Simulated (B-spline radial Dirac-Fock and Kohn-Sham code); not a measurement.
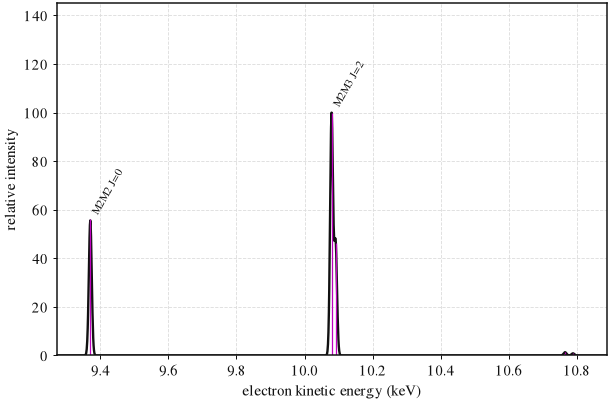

The Auger multiplet of an L2 hole with both final holes in M23, lines labelled by the leading pair of holes and J, broadened by 10 eV full width. Kinetic energies count from the vacuum level; very weak lines are left out. Lines are named by their largest jj component, which in light atoms can differ from the customary names. It refers to Ra³⁺ ([Xe] 4f14 5d10 6s2 6p5). Level of theory: Dirac–Fock ΔSCF energies in intermediate coupling of the two holes, Coulomb rates, valence shells as spectators; calculated with a radial B-spline solver.

### How wide is the L2 level from this decay?

0.461 eV from this multiplet.

### Which line is strongest?

L2-M2M3 J=2 at 10.08 keV, 49 % of the multiplet.

The calculation behind this took 1.7 min on one thread of Arm Neoverse N1. The host was shared with other jobs.
